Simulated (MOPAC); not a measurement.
Single-point calculation, with input and output: CH$_{4}$FSSn (charge +1)

- system: CH$_{4}$FSSn, charge +1
- method: PM7-, closed shell (MOPAC 23.2.5)

The geometry was optimised with PM7-.

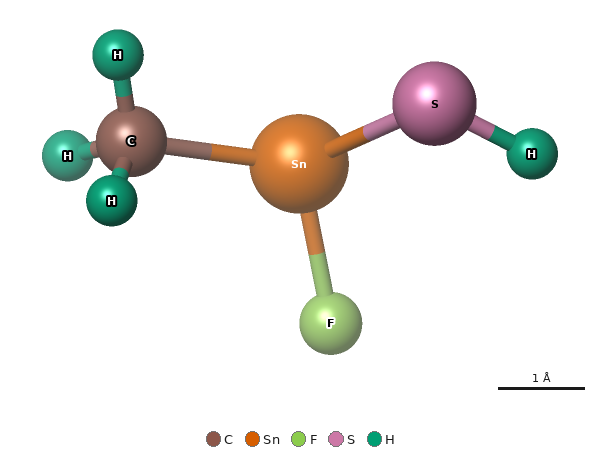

Figure 1. The structure (ball-and-stick view, seen at a tilt). Sticks mark near contacts. Bond lengths as drawn: C–H 1.09 Å, C–Sn 2.11 Å, F–Sn 1.96 Å, H–S 1.34 Å and S–Sn 2.43 Å.

## Input file (ch4fssn.mop)
```
PM7- DISP CHARGE=1 1SCF AUX(PRECISION=6) THREADS=1
job CH4FSSn

C 0.519389 1 1.171088 1 -0.678877 1
Sn -0.806280 1 -0.015245 1 0.460161 1
F -0.237722 1 -0.168124 1 2.326044 1
S -0.893027 1 -2.246196 1 -0.502585 1
H 0.481502 1 2.219094 1 -0.371166 1
H 0.281813 1 1.135606 1 -1.745266 1
H 1.557978 1 0.844538 1 -0.572041 1
H -1.397466 1 -2.985688 1 0.501069 1
```

Machine: 1 thread of Intel Xeon @ 2.90GHz (Ice Lake), 64 GiB of memory available, shared host.

Launched with:
```bash
mopac ch4fssn.mop
```

## The program's output
```
MOPAC v23.2.5
PM7- CALCULATION RESULTS

 *  PM7        - The PM7 Hamiltonian to be used
 *
 *
 *
 *                 CHARGE ON SYSTEM = +1
 *
 *
 *
 *  1SCF       - DO 1 SCF AND THEN STOP
 *  THREADS=1  - MULTI-THREADING NOT USED
 *  AUX        - OUTPUT AUXILIARY INFORMATION
 *  DISP       - PRINT DISPERSION AND HYDROGEN BOND ENERGIES
PM7- DISP CHARGE=1 1SCF AUX(PRECISION=6) THREADS=1
 job CH4FSSn

   ATOM   CHEMICAL          X               Y               Z
  NUMBER   SYMBOL      (ANGSTROMS)     (ANGSTROMS)     (ANGSTROMS)

     1       C          0.51938900  *   1.17108800  *  -0.67887700  *
     2      Sn         -0.80628000  *  -0.01524500  *   0.46016100  *
     3       F         -0.23772200  *  -0.16812400  *   2.32604400  *
     4       S         -0.89302700  *  -2.24619600  *  -0.50258500  *
     5       H          0.48150200  *   2.21909400  *  -0.37116600  *
     6       H          0.28181300  *   1.13560600  *  -1.74526600  *
     7       H          1.55797800  *   0.84453800  *  -0.57204100  *
     8       H         -1.39746600  *  -2.98568800  *   0.50106900  *

          CARTESIAN COORDINATES

    NO.       ATOM           X           Y           Z

     1         C          0.5194      1.1711     -0.6789
     2        Sn         -0.8063     -0.0152      0.4602
     3         F         -0.2377     -0.1681      2.3260
     4         S         -0.8930     -2.2462     -0.5026
     5         H          0.4815      2.2191     -0.3712
     6         H          0.2818      1.1356     -1.7453
     7         H          1.5580      0.8445     -0.5720
     8         H         -1.3975     -2.9857      0.5011

           Empirical Formula: C H4 Sn F S  =     8 atoms

      MOLECULAR POINT GROUP   :   C1

      RHF CALCULATION, NO. OF DOUBLY OCCUPIED LEVELS = 12

 -------------------------------------------------------------------------------
 PM7- DISP CHARGE=1 1SCF AUX(PRECISION=6) THREADS=1
 job CH4FSSn

     1SCF WAS SPECIFIED, SO BFGS WAS NOT USED
     SCF FIELD WAS ACHIEVED

                              PM7- CALCULATION

          FINAL HEAT OF FORMATION =        134.69739 KCAL/MOL =     563.57388 KJ/MOL

          TOTAL ENERGY            =     -20783.71011 KCAL/MOL = ELECTRONIC ENERGY + CORE-CORE REPULSION
          ENERGY OF ATOMS         =      20918.40750 KCAL/MOL
                              SUM =        134.69739 KCAL/MOL
          DISPERSION ENERGY       =          0.00000 KCAL/MOL
                              SUM =        134.69739 KCAL/MOL = FINAL HEAT OF FORMATION

          TOTAL ENERGY            =       -901.26697 EV
          ELECTRONIC ENERGY       =      -2077.04120 EV
          CORE-CORE REPULSION     =       1175.77423 EV
          COSMO AREA              =        132.83 SQUARE ANGSTROMS
          COSMO VOLUME            =        125.49 CUBIC ANGSTROMS

          IONIZATION POTENTIAL    =         14.028687 EV
          HOMO LUMO ENERGIES (EV) =        -14.029 -7.064
          NO. OF FILLED LEVELS    =         12
          MOLECULAR WEIGHT        =        185.7910         POINT GROUP:  C1

          MOLECULAR DIMENSIONS (Angstroms)

            Atom       Atom       Distance
            H     8    H     5     5.60188
            H     6    F     3     3.80353
           Sn     2    H     7     1.92241

          SCF CALCULATIONS        =          1

          WALL-CLOCK TIME         =      0.172 SECONDS
          COMPUTATION TIME        =      0.174 SECONDS

   ATOM   CHEMICAL          X               Y               Z
  NUMBER   SYMBOL      (ANGSTROMS)     (ANGSTROMS)     (ANGSTROMS)

     1       C          0.51938900  *   1.17108800  *  -0.67887700  *
     2      Sn         -0.80628000  *  -0.01524500  *   0.46016100  *
     3       F         -0.23772200  *  -0.16812400  *   2.32604400  *
     4       S         -0.89302700  *  -2.24619600  *  -0.50258500  *
     5       H          0.48150200  *   2.21909400  *  -0.37116600  *
     6       H          0.28181300  *   1.13560600  *  -1.74526600  *
     7       H          1.55797800  *   0.84453800  *  -0.57204100  *
     8       H         -1.39746600  *  -2.98568800  *   0.50106900  *

                             CARTESIAN COORDINATES

   1    C        0.519389000     1.171088000    -0.678877000
   2   Sn       -0.806280000    -0.015245000     0.460161000
   3    F       -0.237722000    -0.168124000     2.326044000
   4    S       -0.893027000    -2.246196000    -0.502585000
   5    H        0.481502000     2.219094000    -0.371166000
   6    H        0.281813000     1.135606000    -1.745266000
   7    H        1.557978000     0.844538000    -0.572041000
   8    H       -1.397466000    -2.985688000     0.501069000

           Empirical Formula: C H4 Sn F S  =     8 atoms

      MOLECULAR POINT GROUP   :   C1

                  EIGENVALUES
 -42.51174 -30.51774 -29.19515 -19.49743 -19.24210 -19.18132 -18.58133 -18.18091
 -17.99915 -17.07531 -15.40745 -14.02869  -7.06400  -5.43177  -5.14434  -4.88501
  -4.80315  -4.75583  -4.26345  -3.56006  -2.85803  -1.30553   1.06165   1.09589
   2.44849

              NET ATOMIC CHARGES AND DIPOLE CONTRIBUTIONS

  ATOM NO.   TYPE          CHARGE      No. of ELECS.   s-Pop       p-Pop       d-Pop
    1          C          -0.623534        4.6235     1.04353     3.58001
    2         Sn           1.379148        2.6209     0.80920     1.81165
    3          F          -0.454729        7.4547     1.96861     5.48612
    4          S          -0.098617        6.0986     1.89184     4.08770     0.11907
    5          H           0.196591        0.8034     0.80341
    6          H           0.197476        0.8025     0.80252
    7          H           0.215593        0.7844     0.78441
    8          H           0.188073        0.8119     0.81193
 DIPOLE           X         Y         Z       TOTAL
 POINT-CHG.    -1.736     0.769    -3.777     4.227
 HYBRID        -1.267     0.928     1.739     2.343
 SUM           -3.003     1.696    -2.038     4.006

          ATOMIC ORBITAL ELECTRON POPULATIONS

     Atom    s        px        py        pz      x^2-y^2     xz        z^2       yz        xy
    1  C   1.04353   1.17539   1.20457   1.20005
    2 Sn   0.80920   0.40617   0.76274   0.64274
    3  F   1.96861   1.92299   1.97865   1.58448
    4  S   1.89184   1.72392   1.02242   1.34136   0.01418   0.02697   0.01924   0.04189   0.01679
    5  H   0.80341
    6  H   0.80252
    7  H   0.78441
    8  H   0.81193

 *                    *
 * JOB ENDED NORMALLY *
 *                    *

 TOTAL JOB TIME:             0.18 SECONDS

 == MOPAC DONE ==
```

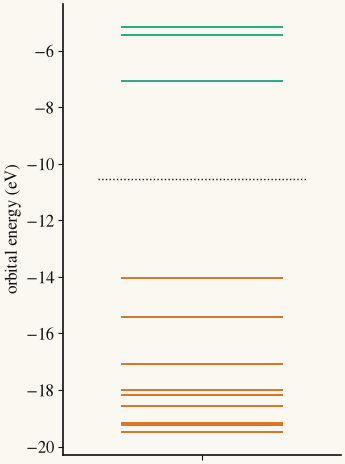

Figure 2. Orbital energies near the frontier; the dotted line parts filled from empty levels, and levels within 0.02 eV of each other stand side by side. Highest filled −14.03 eV, lowest empty −7.06 eV, 6.97 eV apart.

## Results in brief

- outcome: converged
- total energy: −33.120950 hartree
- dispersion energy: 0.000000 hartree
- heat of formation: 134.70 kcal/mol
- basis functions: 25
- HOMO: −14.03 eV
- LUMO: −7.06 eV
- peak memory: 0.095 GiB

MOPAC's energies along a path are heats of formation.
